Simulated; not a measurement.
# Single-point calculation, with input and output: C2H3ClCuN (charge +1)

System: C2H3ClCuN, charge +1, multiplicity 2.
Method: UHF/def2-SVP.

Figures and captions count atoms from 1; the log counts them from 0 in places.

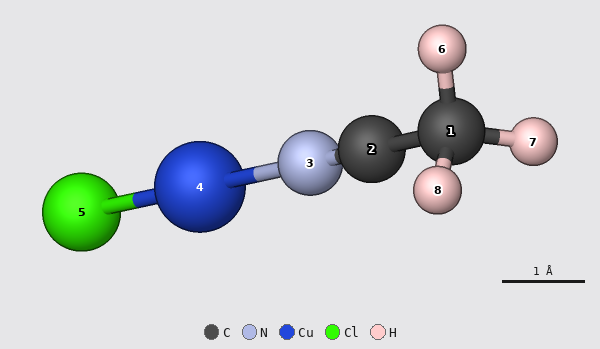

The input geometry (ball-and-stick view, seen at a tilt; atoms are numbered from 1 in the order of the input). Sticks mark near contacts.

Results in brief

- outcome: converged
- total energy: −60674.0912 eV
- mean-field energy: −60674.0912 eV
- ⟨S²⟩: 0.755
- largest force (length of the vector): 1.213 eV/Å
- hardware: 1 thread of Arm Neoverse V2, 112 GiB of memory available, shared host
- wall time: 68 s
- peak memory: 0.43 GiB

Input file
```yaml
crystal:
  periodic: [false, false, false]
  atoms:
    - { symbol: C, position_ang: [-0.803695, -1.60903, 0.066595] }
    - { symbol: C, position_ang: [-0.148604, -0.300049, 0.009179] }
    - { symbol: "N", position_ang: [0.356574, 0.70987, -0.034528] }
    - { symbol: Cu, position_ang: [1.261415, 2.524361, -0.105818] }
    - { symbol: Cl, position_ang: [2.229066, 4.468252, -0.177797] }
    - { symbol: H, position_ang: [-1.457966, -1.646744, 0.935046] }
    - { symbol: H, position_ang: [-0.04765, -2.387414, 0.145349] }
    - { symbol: H, position_ang: [-1.389149, -1.759257, -0.838037] }
magnetization:
  spin_polarized: true
  initial_magnetization: 1
total_charge: 1
basis:
  gaussian: { orbitals: def2-SVP }
hamiltonian:
  xc: hf
output:
  forces: true
```

Command:
```bash
dft run input.yaml --threads 1 --pin off --max-ram 2560MiB --backend cpu --events-out ev --progress --plain --runs-dir out
```

What the program printed
```
Engine: dft, aarch64-unknown-linux-gnu
Functional definition: HF
  exchange = exact_x
  correlation = 0
1102 factors; integrals over basis functions are off by at most 8.6e-4 eV
mean field evaluation 1: about -60661.9325 eV, gradient 5.5e1 eV
mean field evaluation 2: about -60662.1712 eV, gradient 5.5e1 eV
mean field evaluation 4: about -60672.5453 eV, gradient 6.9e0 eV
mean field evaluation 8: about -60672.9050 eV, gradient 5.9e-1 eV
mean field evaluation 16: about -60672.9446 eV, gradient 6.4e-5 eV
mean field evaluation 32: about -60672.9446 eV, gradient 5.4e-3 eV
mean field evaluation 64: about -60673.7999 eV, gradient 3.7e0 eV
mean field evaluation 96: about -60673.6989 eV, gradient 3.4e0 eV
mean field evaluation 128: about -60673.4413 eV, gradient 4.3e-1 eV
mean field evaluation 160: about -60672.0622 eV, gradient 5.1e0 eV
mean field evaluation 192: about -60672.9446 eV, gradient 6.3e-4 eV
mean field -60674.09115774 eV, -2229.7317236709 hartree, gradient 2.6e-6 eV, S^2 0.755158; 3 other end points of the search recorded, 0 dependent functions left out
the calculation of the forces begins
reference -60674.09115774 eV, -2229.7317236709 hartree; 34, 33 occupied and 72, 73 virtual orbitals, 1102 factors
Total energy: -60674.09115774 eV, -2229.7317236709 hartree
Atom 0 at    -0.803695    -1.609030     0.066595 Å, force    -0.016473    -0.033951     0.000250 eV/Å
Atom 1 at    -0.148604    -0.300049     0.009179 Å, force    -0.276445    -0.551978     0.024565 eV/Å
Atom 2 at     0.356574     0.709870    -0.034528 Å, force     0.540848     1.084935    -0.042043 eV/Å
Atom 3 at     1.261415     2.524361    -0.105818 Å, force     0.094212     0.190072    -0.006029 eV/Å
Atom 4 at     2.229066     4.468252    -0.177797 Å, force    -0.422354    -0.849021     0.030721 eV/Å
Atom 5 at    -1.457966    -1.646744     0.935046 Å, force    -0.003832     0.070838     0.050388 eV/Å
Atom 6 at    -0.047650    -2.387414     0.145349 Å, force     0.083487     0.025115     0.001466 eV/Å
Atom 7 at    -1.389149    -1.759257    -0.838037 Å, force     0.000558     0.063991    -0.059318 eV/Å
Dipole moment:    -1.038487    -2.082350     0.082024 e Å
```

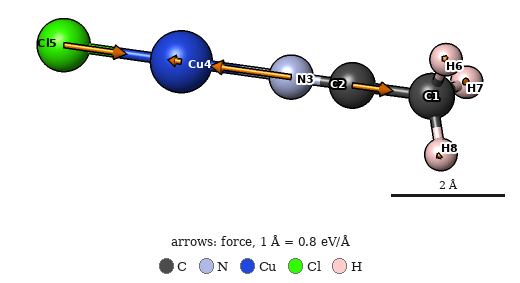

Forces on the atoms as orange arrows (ball-and-stick view, seen at a tilt; atoms are numbered from 1 in the order of the input); the smallest are left out. The largest act on N3 (1.21 eV/Å); Cl5 (0.95 eV/Å); C2 (0.62 eV/Å). The geometry is not a stationary point of this energy.
